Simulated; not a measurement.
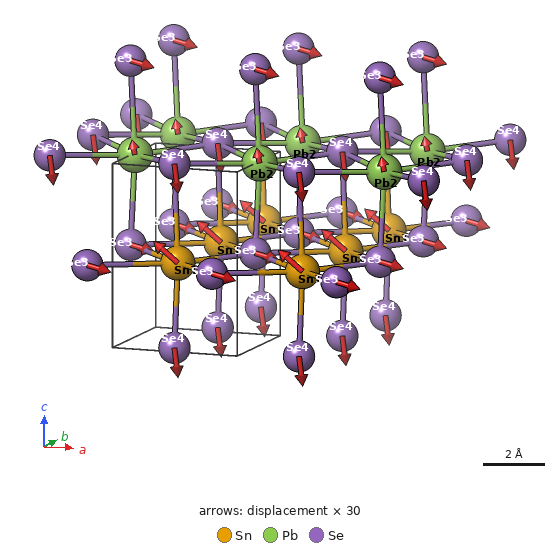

This is a relaxation of solid SnPbSe2 (a generated structure, set up in Pm). The starting structure is drawn; red arrows show the displacements (the part carried along by the change of the cell is left out), magnified 30 times.

A ball-and-stick model of the cell of the calculation, repeated 2 × 2 × 1 with one cell outlined, seen slightly off an axis.

Computed with an electronic-structure code, DFT PBE, scalar-relativistic, plane waves, PAW. Set-up: plane-wave cutoff 420 eV; k-point mesh 8 × 8 × 6; occupations gaussian; smearing width 0.01 eV; no spin polarisation; cell relaxed at fixed volume; force threshold 0.01 eV/Å; at most 30 steps.

Q: What happened in the run?

A: The atom that moves furthest relative to the cell is Sn1 (0.037 Å along [−2 0 1]). By element the largest moves are Sn 0.037 Å, Se 0.034 Å, Pb 0.018 Å. The drawn cell changes at constant volume: a 4.338 → 4.331 Å (−0.2 %), b 4.293 → 4.306 Å (+0.3 %), c 6.130 → 6.122 Å (−0.1 %), β 90.5° → 90.2°. Some distances before and after: Sn1–Se4 3.300 → 3.238 Å, Sn1–Se4 (another image) 2.834 → 2.887 Å, Sn1–Se3 3.219 → 3.176 Å, Sn1–Se3 (another image) 2.897 → 2.937 Å. The space group stays Pm (No. 6). The energy falls by 0.9 meV per atom in 4 accepted moves (5 points after the start). The largest force component goes from 0.071 to 0.0011 eV/Å. The pressure goes from 1.47 to 1.14 GPa. The SCF was repeated once at an unchanged geometry on a basis and grid sized afresh for the cell, which shifted the energy by less than 0.05 meV per atom at most.

Cost: the PBE fixed-volume relaxation behind this (4 atoms in its input) took 2.2 min (wall time) on one thread of Intel Xeon 6975P-C (Granite Rapids), with a peak memory of 0.69 GiB. Launch command: `dft run input.yaml --threads 1 --pin off --max-ram 3072MiB --backend cpu --events-out ev --progress --plain --runs-dir out`. The host was shared with other jobs. The program was a development build.
